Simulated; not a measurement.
# AlNH₅Cl: molecular dynamics (part 1 of 5)

The run: molecular dynamics of AlNH₅Cl. Method and program: RKS PBE0-D4/6-31G*.

It belongs to a series of runs on one base structure; here: dynamics from the highest image of the converged band. Figures and captions count atoms from 1; the log counts them from 0 in places.

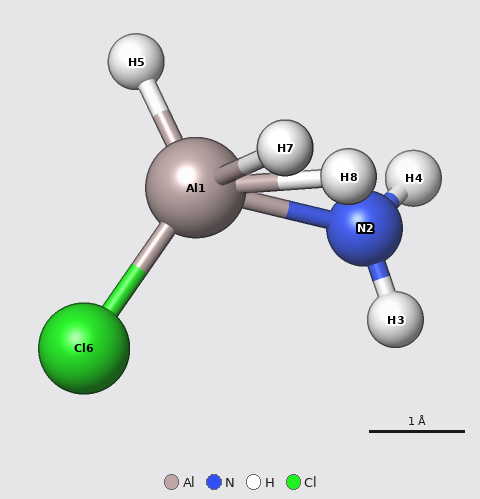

Figure 1. The structure as given in the input (ball-and-stick view, seen at a tilt; atoms are numbered from 1 in the order of the input). Sticks mark near contacts. Bond lengths as drawn: Al–Cl 2.12 Å, Al–H 1.58 to 1.82 Å, Al–N 1.89 Å and H–N 1.01 to 1.02 Å.

## Results in brief

| quantity | value |
| --- | --- |
| outcome | finished |
| mean temperature over the second half | 1042 K |
| trajectory | 200 steps, 100 fs |
| ensemble | nve |
| temperature in the input | 100.0 K |
| time step | 0.5 fs |
| potential energy (last step) | −20682.8378 eV |
| mean-field energy (last step) | −20682.7201 eV |
| largest force (length of the vector) (last step) | 3.804 eV/Å |
| hardware | 1 thread of Arm Neoverse V1, 24 GiB of memory available, shared host |
| wall time | 8 min |
| peak memory | 0.12 GiB |

## Remarks

So short a trajectory is not equilibrated.

## Input file
```yaml
crystal:
  periodic: [false, false, false]
  atoms:
    - { symbol: Al, position_ang: [-0.079409, 0.225329, 0.151784] }
    - { symbol: "N", position_ang: [-0.087295, 0.09033, 2.037672] }
    - { symbol: H, position_ang: [-0.907877, -0.249444, 2.529475] }
    - { symbol: H, position_ang: [0.749714, -0.117484, 2.572604] }
    - { symbol: H, position_ang: [1.315864, 0.174854, -0.586734] }
    - { symbol: Cl, position_ang: [-1.859297, -0.475072, -0.75085] }
    - { symbol: H, position_ang: [-0.396555, 1.938636, 0.672125] }
    - { symbol: H, position_ang: [-0.281343, 1.411752, 1.505322] }
basis:
  gaussian: { orbitals: "6-31G*" }
hamiltonian:
  xc: pbe0
  dispersion: d4
md:
  timestep: 0.5
  n_steps: 200
  ensemble: nve
  temperature: 100.0
  initial_velocities: maxwell_boltzmann
  seed: 6573
```

Command:
```bash
dft run input.yaml --threads 1 --pin off --max-ram 2048MiB --backend cpu --events-out ev --progress --plain --runs-dir out
```

## Log
```
Engine: dft, aarch64-unknown-linux-gnu
Functional definition: PBE0
  parameter a = 0.25
  parameter kappa = 0.804
  parameter beta = 0.06672455060314922
  exchange = (1 - a)*pbe_x(kappa = kappa, mu = beta*pi^2/3) + a*exact_x
  correlation = pbe_c(beta = beta)
691 factors; integrals over basis functions are off by at most 6.7e-4 eV
mean field evaluation 1: about -20677.3094 eV, gradient 4.9e1 eV
mean field evaluation 2: about -20670.7130 eV, gradient 7.1e1 eV
mean field evaluation 4: about -20682.0672 eV, gradient 1.9e0 eV
mean field evaluation 8: about -20682.0864 eV, gradient 5.8e-2 eV
mean field -20682.08643912 eV, -760.0526578159 hartree, gradient 1.1e-5 eV, S^2 0.000000; 0 other end points of the search recorded, 0 dependent functions left out
the calculation of the forces begins
reference -20682.08646910 eV, -760.0526589178 hartree; 21, 21 occupied and 42, 42 virtual orbitals, 691 factors
md step     0: t =     0.00 fs  T =   100.0 K  F+E_penalty+E_count = -20682.20172666 eV  E_kin = 0.077556 eV  conserved = -20682.12417066 eV  (25 SCF iters)
these checks for a lower state are left out or cut short: starts, cluster_reference, orbital_swaps, neighbouring_geometries, increment
691 factors; integrals over basis functions are off by at most 6.7e-4 eV
mean field evaluation 16: about -20682.0740 eV, gradient 5.6e-1 eV
mean field -20682.08493057 eV, -760.0526023779 hartree, gradient 9.5e-6 eV, S^2 0.000000; 0 other end points of the search recorded, 0 dependent functions left out
the calculation of the forces begins
reference -20682.08496054 eV, -760.0526034791 hartree; 21, 21 occupied and 42, 42 virtual orbitals, 691 factors
md step     1: t =     0.50 fs  T =    98.1 K  F+E_penalty+E_count = -20682.20019705 eV  E_kin = 0.076077 eV  conserved = -20682.12412052 eV  (23 SCF iters)
[... from here on the SCF iterations and repeated set-up lines of each step are left out, up to the last step ...]
md step     2: t =     1.00 fs  T =    93.4 K  F+E_penalty+E_count = -20682.19644047 eV  E_kin = 0.072430 eV  conserved = -20682.12401039 eV  (23 SCF iters)
md step     3: t =     1.50 fs  T =    88.0 K  F+E_penalty+E_count = -20682.19215090 eV  E_kin = 0.068266 eV  conserved = -20682.12388528 eV  (23 SCF iters)
md step     4: t =     2.00 fs  T =    84.4 K  F+E_penalty+E_count = -20682.18927735 eV  E_kin = 0.065489 eV  conserved = -20682.12378816 eV  (23 SCF iters)
md step     5: t =     2.50 fs  T =    84.6 K  F+E_penalty+E_count = -20682.18933968 eV  E_kin = 0.065592 eV  conserved = -20682.12374778 eV  (23 SCF iters)
md step     6: t =     3.00 fs  T =    89.2 K  F+E_penalty+E_count = -20682.19297287 eV  E_kin = 0.069202 eV  conserved = -20682.12377070 eV  (23 SCF iters)
md step     7: t =     3.50 fs  T =    98.0 K  F+E_penalty+E_count = -20682.19981790 eV  E_kin = 0.075977 eV  conserved = -20682.12384078 eV  (27 SCF iters)
md step     8: t =     4.00 fs  T =   109.4 K  F+E_penalty+E_count = -20682.20878334 eV  E_kin = 0.084862 eV  conserved = -20682.12392159 eV  (28 SCF iters)
md step     9: t =     4.50 fs  T =   122.1 K  F+E_penalty+E_count = -20682.21862888 eV  E_kin = 0.094664 eV  conserved = -20682.12396489 eV  (27 SCF iters)
md step    10: t =     5.00 fs  T =   135.1 K  F+E_penalty+E_count = -20682.22872573 eV  E_kin = 0.104799 eV  conserved = -20682.12392663 eV  (28 SCF iters)
md step    11: t =     5.50 fs  T =   149.5 K  F+E_penalty+E_count = -20682.23973751 eV  E_kin = 0.115950 eV  conserved = -20682.12378760 eV  (27 SCF iters)
md step    12: t =     6.00 fs  T =   168.0 K  F+E_penalty+E_count = -20682.25390160 eV  E_kin = 0.130331 eV  conserved = -20682.12357024 eV  (28 SCF iters)
md step    13: t =     6.50 fs  T =   195.1 K  F+E_penalty+E_count = -20682.27467223 eV  E_kin = 0.151336 eV  conserved = -20682.12333658 eV  (24 SCF iters)
md step    14: t =     7.00 fs  T =   235.5 K  F+E_penalty+E_count = -20682.30577356 eV  E_kin = 0.182611 eV  conserved = -20682.12316288 eV  (25 SCF iters)
md step    15: t =     7.50 fs  T =   292.6 K  F+E_penalty+E_count = -20682.35005946 eV  E_kin = 0.226952 eV  conserved = -20682.12310718 eV  (24 SCF iters)
md step    16: t =     8.00 fs  T =   368.1 K  F+E_penalty+E_count = -20682.40867527 eV  E_kin = 0.285476 eV  conserved = -20682.12319955 eV  (24 SCF iters)
md step    17: t =     8.50 fs  T =   460.6 K  F+E_penalty+E_count = -20682.48067113 eV  E_kin = 0.357199 eV  conserved = -20682.12347252 eV  (24 SCF iters, 3 dispersion substeps)
md step    18: t =     9.00 fs  T =   565.6 K  F+E_penalty+E_count = -20682.56264616 eV  E_kin = 0.438640 eV  conserved = -20682.12400600 eV  (27 SCF iters, 3 dispersion substeps)
md step    19: t =     9.50 fs  T =   674.2 K  F+E_penalty+E_count = -20682.64781337 eV  E_kin = 0.522892 eV  conserved = -20682.12492090 eV  (24 SCF iters, 3 dispersion substeps)
md step    20: t =    10.00 fs  T =   771.6 K  F+E_penalty+E_count = -20682.72466050 eV  E_kin = 0.598429 eV  conserved = -20682.12623156 eV  (23 SCF iters, 3 dispersion substeps)
md step    21: t =    10.50 fs  T =   837.9 K  F+E_penalty+E_count = -20682.77739627 eV  E_kin = 0.649871 eV  conserved = -20682.12752511 eV  (23 SCF iters, 3 dispersion substeps)
md step    22: t =    11.00 fs  T =   857.2 K  F+E_penalty+E_count = -20682.79254975 eV  E_kin = 0.664822 eV  conserved = -20682.12772781 eV  (24 SCF iters, 3 dispersion substeps)
md step    23: t =    11.50 fs  T =   835.8 K  F+E_penalty+E_count = -20682.77399513 eV  E_kin = 0.648249 eV  conserved = -20682.12574584 eV  (23 SCF iters, 3 dispersion substeps)
md step    24: t =    12.00 fs  T =   816.9 K  F+E_penalty+E_count = -20682.75590545 eV  E_kin = 0.633531 eV  conserved = -20682.12237462 eV  (24 SCF iters, 3 dispersion substeps)
md step    25: t =    12.50 fs  T =   860.5 K  F+E_penalty+E_count = -20682.78827330 eV  E_kin = 0.667339 eV  conserved = -20682.12093479 eV  (24 SCF iters, 3 dispersion substeps)
md step    26: t =    13.00 fs  T =   989.5 K  F+E_penalty+E_count = -20682.89087390 eV  E_kin = 0.767395 eV  conserved = -20682.12347840 eV  (24 SCF iters, 3 dispersion substeps)
md step    27: t =    13.50 fs  T =  1159.4 K  F+E_penalty+E_count = -20683.02679491 eV  E_kin = 0.899171 eV  conserved = -20682.12762403 eV  (24 SCF iters, 3 dispersion substeps)
md step    28: t =    14.00 fs  T =  1295.6 K  F+E_penalty+E_count = -20683.13474187 eV  E_kin = 1.004848 eV  conserved = -20682.12989341 eV  (24 SCF iters, 3 dispersion substeps)
md step    29: t =    14.50 fs  T =  1351.9 K  F+E_penalty+E_count = -20683.17797774 eV  E_kin = 1.048489 eV  conserved = -20682.12948835 eV  (26 SCF iters, 3 dispersion substeps)
md step    30: t =    15.00 fs  T =  1329.4 K  F+E_penalty+E_count = -20683.15864448 eV  E_kin = 1.031027 eV  conserved = -20682.12761702 eV  (27 SCF iters, 3 dispersion substeps)
md step    31: t =    15.50 fs  T =  1259.5 K  F+E_penalty+E_count = -20683.10238505 eV  E_kin = 0.976809 eV  conserved = -20682.12557596 eV  (26 SCF iters, 3 dispersion substeps)
md step    32: t =    16.00 fs  T =  1180.1 K  F+E_penalty+E_count = -20683.03929074 eV  E_kin = 0.915260 eV  conserved = -20682.12403087 eV  (27 SCF iters, 3 dispersion substeps)
md step    33: t =    16.50 fs  T =  1121.7 K  F+E_penalty+E_count = -20682.99311137 eV  E_kin = 0.869981 eV  conserved = -20682.12313060 eV  (26 SCF iters, 3 dispersion substeps)
md step    34: t =    17.00 fs  T =  1103.0 K  F+E_penalty+E_count = -20682.97818778 eV  E_kin = 0.855410 eV  conserved = -20682.12277784 eV  (27 SCF iters, 3 dispersion substeps)
md step    35: t =    17.50 fs  T =  1131.6 K  F+E_penalty+E_count = -20683.00043279 eV  E_kin = 0.877615 eV  conserved = -20682.12281812 eV  (28 SCF iters, 3 dispersion substeps)
md step    36: t =    18.00 fs  T =  1207.2 K  F+E_penalty+E_count = -20683.05944490 eV  E_kin = 0.936292 eV  conserved = -20682.12315327 eV  (27 SCF iters, 3 dispersion substeps)
md step    37: t =    18.50 fs  T =  1323.1 K  F+E_penalty+E_count = -20683.14995481 eV  E_kin = 1.026161 eV  conserved = -20682.12379425 eV  (24 SCF iters, 3 dispersion substeps)
md step    38: t =    19.00 fs  T =  1465.9 K  F+E_penalty+E_count = -20683.26177124 eV  E_kin = 1.136918 eV  conserved = -20682.12485301 eV  (24 SCF iters, 3 dispersion substeps)
md step    39: t =    19.50 fs  T =  1614.2 K  F+E_penalty+E_count = -20683.37839514 eV  E_kin = 1.251939 eV  conserved = -20682.12645621 eV  (23 SCF iters, 3 dispersion substeps)
md step    40: t =    20.00 fs  T =  1737.1 K  F+E_penalty+E_count = -20683.47576333 eV  E_kin = 1.347237 eV  conserved = -20682.12852611 eV  (25 SCF iters, 3 dispersion substeps)
md step    41: t =    20.50 fs  T =  1797.6 K  F+E_penalty+E_count = -20683.52456986 eV  E_kin = 1.394179 eV  conserved = -20682.13039107 eV  (24 SCF iters, 3 dispersion substeps)
md step    42: t =    21.00 fs  T =  1767.9 K  F+E_penalty+E_count = -20683.50163364 eV  E_kin = 1.371122 eV  conserved = -20682.13051114 eV  (24 SCF iters, 3 dispersion substeps)
md step    43: t =    21.50 fs  T =  1657.3 K  F+E_penalty+E_count = -20683.41270440 eV  E_kin = 1.285358 eV  conserved = -20682.12734676 eV  (25 SCF iters, 3 dispersion substeps)
md step    44: t =    22.00 fs  T =  1533.5 K  F+E_penalty+E_count = -20683.31141275 eV  E_kin = 1.189298 eV  conserved = -20682.12211494 eV  (25 SCF iters, 3 dispersion substeps)
md step    45: t =    22.50 fs  T =  1491.8 K  F+E_penalty+E_count = -20683.27669552 eV  E_kin = 1.156957 eV  conserved = -20682.11973864 eV  (24 SCF iters, 3 dispersion substeps)
md step    46: t =    23.00 fs  T =  1572.7 K  F+E_penalty+E_count = -20683.34276552 eV  E_kin = 1.219700 eV  conserved = -20682.12306520 eV  (24 SCF iters, 3 dispersion substeps)
md step    47: t =    23.50 fs  T =  1718.1 K  F+E_penalty+E_count = -20683.46088755 eV  E_kin = 1.332457 eV  conserved = -20682.12843033 eV  (24 SCF iters, 3 dispersion substeps)
md step    48: t =    24.00 fs  T =  1828.2 K  F+E_penalty+E_count = -20683.54902696 eV  E_kin = 1.417912 eV  conserved = -20682.13111478 eV  (24 SCF iters, 3 dispersion substeps)
md step    49: t =    24.50 fs  T =  1843.5 K  F+E_penalty+E_count = -20683.56012581 eV  E_kin = 1.429728 eV  conserved = -20682.13039778 eV  (26 SCF iters, 3 dispersion substeps)
md step    50: t =    25.00 fs  T =  1766.2 K  F+E_penalty+E_count = -20683.49781960 eV  E_kin = 1.369797 eV  conserved = -20682.12802292 eV  (26 SCF iters, 3 dispersion substeps)
md step    51: t =    25.50 fs  T =  1635.3 K  F+E_penalty+E_count = -20683.39383533 eV  E_kin = 1.268238 eV  conserved = -20682.12559746 eV  (27 SCF iters, 3 dispersion substeps)
md step    52: t =    26.00 fs  T =  1495.5 K  F+E_penalty+E_count = -20683.28368594 eV  E_kin = 1.159825 eV  conserved = -20682.12386079 eV  (27 SCF iters, 3 dispersion substeps)
md step    53: t =    26.50 fs  T =  1381.2 K  F+E_penalty+E_count = -20683.19411217 eV  E_kin = 1.071185 eV  conserved = -20682.12292685 eV  (27 SCF iters, 3 dispersion substeps)
md step    54: t =    27.00 fs  T =  1312.0 K  F+E_penalty+E_count = -20683.14015937 eV  E_kin = 1.017522 eV  conserved = -20682.12263695 eV  (27 SCF iters, 3 dispersion substeps)
md step    55: t =    27.50 fs  T =  1294.6 K  F+E_penalty+E_count = -20683.12687322 eV  E_kin = 1.004066 eV  conserved = -20682.12280743 eV  (28 SCF iters, 3 dispersion substeps)
md step    56: t =    28.00 fs  T =  1326.0 K  F+E_penalty+E_count = -20683.15177971 eV  E_kin = 1.028411 eV  conserved = -20682.12336897 eV  (27 SCF iters, 3 dispersion substeps)
md step    57: t =    28.50 fs  T =  1394.6 K  F+E_penalty+E_count = -20683.20597131 eV  E_kin = 1.081581 eV  conserved = -20682.12439004 eV  (24 SCF iters, 3 dispersion substeps)
md step    58: t =    29.00 fs  T =  1479.5 K  F+E_penalty+E_count = -20683.27339306 eV  E_kin = 1.147408 eV  conserved = -20682.12598473 eV  (27 SCF iters, 3 dispersion substeps)
md step    59: t =    29.50 fs  T =  1549.6 K  F+E_penalty+E_count = -20683.32986389 eV  E_kin = 1.201809 eV  conserved = -20682.12805537 eV  (26 SCF iters, 3 dispersion substeps)
md step    60: t =    30.00 fs  T =  1567.7 K  F+E_penalty+E_count = -20683.34575525 eV  E_kin = 1.215873 eV  conserved = -20682.12988212 eV  (26 SCF iters, 3 dispersion substeps)
md step    61: t =    30.50 fs  T =  1506.2 K  F+E_penalty+E_count = -20683.29802251 eV  E_kin = 1.168119 eV  conserved = -20682.12990302 eV  (26 SCF iters, 3 dispersion substeps)
md step    62: t =    31.00 fs  T =  1374.8 K  F+E_penalty+E_count = -20683.19301275 eV  E_kin = 1.066249 eV  conserved = -20682.12676372 eV  (26 SCF iters, 3 dispersion substeps)
md step    63: t =    31.50 fs  T =  1238.4 K  F+E_penalty+E_count = -20683.08249684 eV  E_kin = 0.960457 eV  conserved = -20682.12203959 eV  (26 SCF iters, 3 dispersion substeps)
md step    64: t =    32.00 fs  T =  1181.2 K  F+E_penalty+E_count = -20683.03660282 eV  E_kin = 0.916078 eV  conserved = -20682.12052446 eV  (27 SCF iters, 3 dispersion substeps)
md step    65: t =    32.50 fs  T =  1228.1 K  F+E_penalty+E_count = -20683.07663568 eV  E_kin = 0.952431 eV  conserved = -20682.12420463 eV  (27 SCF iters, 3 dispersion substeps)
md step    66: t =    33.00 fs  T =  1315.0 K  F+E_penalty+E_count = -20683.14887705 eV  E_kin = 1.019865 eV  conserved = -20682.12901223 eV  (27 SCF iters, 3 dispersion substeps)
md step    67: t =    33.50 fs  T =  1352.8 K  F+E_penalty+E_count = -20683.17990169 eV  E_kin = 1.049148 eV  conserved = -20682.13075327 eV  (27 SCF iters, 3 dispersion substeps)
md step    68: t =    34.00 fs  T =  1300.2 K  F+E_penalty+E_count = -20683.13765780 eV  E_kin = 1.008347 eV  conserved = -20682.12931129 eV  (26 SCF iters, 3 dispersion substeps)
md step    69: t =    34.50 fs  T =  1174.8 K  F+E_penalty+E_count = -20683.03785692 eV  E_kin = 0.911155 eV  conserved = -20682.12670178 eV  (26 SCF iters, 3 dispersion substeps)
md step    70: t =    35.00 fs  T =  1021.4 K  F+E_penalty+E_count = -20682.91668733 eV  E_kin = 0.792146 eV  conserved = -20682.12454112 eV  (27 SCF iters, 3 dispersion substeps)
md step    71: t =    35.50 fs  T =   880.4 K  F+E_penalty+E_count = -20682.80615521 eV  E_kin = 0.682778 eV  conserved = -20682.12337672 eV  (27 SCF iters, 3 dispersion substeps)
md step    72: t =    36.00 fs  T =   775.4 K  F+E_penalty+E_count = -20682.72441636 eV  E_kin = 0.601392 eV  conserved = -20682.12302435 eV  (28 SCF iters, 3 dispersion substeps)
md step    73: t =    36.50 fs  T =   714.7 K  F+E_penalty+E_count = -20682.67740297 eV  E_kin = 0.554314 eV  conserved = -20682.12308891 eV  (28 SCF iters, 3 dispersion substeps)
md step    74: t =    37.00 fs  T =   697.5 K  F+E_penalty+E_count = -20682.66423962 eV  E_kin = 0.540918 eV  conserved = -20682.12332123 eV  (28 SCF iters, 3 dispersion substeps)
md step    75: t =    37.50 fs  T =   718.5 K  F+E_penalty+E_count = -20682.68096143 eV  E_kin = 0.557237 eV  conserved = -20682.12372412 eV  (25 SCF iters, 3 dispersion substeps)
md step    76: t =    38.00 fs  T =   768.8 K  F+E_penalty+E_count = -20682.72070447 eV  E_kin = 0.596229 eV  conserved = -20682.12447501 eV  (27 SCF iters, 3 dispersion substeps)
md step    77: t =    38.50 fs  T =   832.5 K  F+E_penalty+E_count = -20682.77141086 eV  E_kin = 0.645656 eV  conserved = -20682.12575523 eV  (27 SCF iters, 3 dispersion substeps)
md step    78: t =    39.00 fs  T =   884.8 K  F+E_penalty+E_count = -20682.81372175 eV  E_kin = 0.686226 eV  conserved = -20682.12749537 eV  (28 SCF iters, 3 dispersion substeps)
md step    79: t =    39.50 fs  T =   894.8 K  F+E_penalty+E_count = -20682.82300167 eV  E_kin = 0.693957 eV  conserved = -20682.12904506 eV  (27 SCF iters, 3 dispersion substeps)
md step    80: t =    40.00 fs  T =   839.4 K  F+E_penalty+E_count = -20682.78008734 eV  E_kin = 0.651036 eV  conserved = -20682.12905109 eV  (28 SCF iters, 3 dispersion substeps)
md step    81: t =    40.50 fs  T =   728.1 K  F+E_penalty+E_count = -20682.69104841 eV  E_kin = 0.564657 eV  conserved = -20682.12639138 eV  (27 SCF iters, 3 dispersion substeps)
md step    82: t =    41.00 fs  T =   616.6 K  F+E_penalty+E_count = -20682.60055589 eV  E_kin = 0.478183 eV  conserved = -20682.12237283 eV  (27 SCF iters, 3 dispersion substeps)
md step    83: t =    41.50 fs  T =   578.2 K  F+E_penalty+E_count = -20682.56933319 eV  E_kin = 0.448392 eV  conserved = -20682.12094074 eV  (27 SCF iters, 3 dispersion substeps)
md step    84: t =    42.00 fs  T =   637.3 K  F+E_penalty+E_count = -20682.61815254 eV  E_kin = 0.494236 eV  conserved = -20682.12391616 eV  (27 SCF iters, 3 dispersion substeps)
md step    85: t =    42.50 fs  T =   741.6 K  F+E_penalty+E_count = -20682.70331925 eV  E_kin = 0.575188 eV  conserved = -20682.12813149 eV  (27 SCF iters, 3 dispersion substeps)
md step    86: t =    43.00 fs  T =   812.5 K  F+E_penalty+E_count = -20682.76008299 eV  E_kin = 0.630164 eV  conserved = -20682.12991888 eV  (26 SCF iters, 3 dispersion substeps)
md step    87: t =    43.50 fs  T =   808.6 K  F+E_penalty+E_count = -20682.75604319 eV  E_kin = 0.627126 eV  conserved = -20682.12891758 eV  (27 SCF iters, 3 dispersion substeps)
md step    88: t =    44.00 fs  T =   739.5 K  F+E_penalty+E_count = -20682.70035542 eV  E_kin = 0.573556 eV  conserved = -20682.12679964 eV  (27 SCF iters, 3 dispersion substeps)
md step    89: t =    44.50 fs  T =   640.1 K  F+E_penalty+E_count = -20682.62147807 eV  E_kin = 0.496461 eV  conserved = -20682.12501725 eV  (27 SCF iters, 3 dispersion substeps)
md step    90: t =    45.00 fs  T =   543.2 K  F+E_penalty+E_count = -20682.54529705 eV  E_kin = 0.421249 eV  conserved = -20682.12404830 eV  (26 SCF iters, 3 dispersion substeps)
md step    91: t =    45.50 fs  T =   468.0 K  F+E_penalty+E_count = -20682.48666791 eV  E_kin = 0.362975 eV  conserved = -20682.12369291 eV  (28 SCF iters, 3 dispersion substeps)
md step    92: t =    46.00 fs  T =   422.6 K  F+E_penalty+E_count = -20682.45132573 eV  E_kin = 0.327727 eV  conserved = -20682.12359908 eV  (28 SCF iters, 3 dispersion substeps)
md step    93: t =    46.50 fs  T =   408.9 K  F+E_penalty+E_count = -20682.44068822 eV  E_kin = 0.317098 eV  conserved = -20682.12359034 eV  (28 SCF iters, 3 dispersion substeps)
md step    94: t =    47.00 fs  T =   426.5 K  F+E_penalty+E_count = -20682.45449474 eV  E_kin = 0.330771 eV  conserved = -20682.12372395 eV  (25 SCF iters, 3 dispersion substeps)
md step    95: t =    47.50 fs  T =   471.9 K  F+E_penalty+E_count = -20682.49014254 eV  E_kin = 0.365952 eV  conserved = -20682.12419075 eV  (27 SCF iters, 3 dispersion substeps)
md step    96: t =    48.00 fs  T =   535.0 K  F+E_penalty+E_count = -20682.54009172 eV  E_kin = 0.414927 eV  conserved = -20682.12516495 eV  (28 SCF iters, 3 dispersion substeps)
md step    97: t =    48.50 fs  T =   597.1 K  F+E_penalty+E_count = -20682.58971535 eV  E_kin = 0.463111 eV  conserved = -20682.12660477 eV  (27 SCF iters, 3 dispersion substeps)
md step    98: t =    49.00 fs  T =   632.7 K  F+E_penalty+E_count = -20682.61870564 eV  E_kin = 0.490708 eV  conserved = -20682.12799717 eV  (27 SCF iters, 3 dispersion substeps)
md step    99: t =    49.50 fs  T =   620.7 K  F+E_penalty+E_count = -20682.60960189 eV  E_kin = 0.481353 eV  conserved = -20682.12824840 eV  (28 SCF iters, 3 dispersion substeps)
md step   100: t =    50.00 fs  T =   564.2 K  F+E_penalty+E_count = -20682.56391766 eV  E_kin = 0.437569 eV  conserved = -20682.12634866 eV  (27 SCF iters, 3 dispersion substeps)
md step   101: t =    50.50 fs  T =   504.9 K  F+E_penalty+E_count = -20682.51463756 eV  E_kin = 0.391543 eV  conserved = -20682.12309411 eV  (27 SCF iters, 3 dispersion substeps)
```
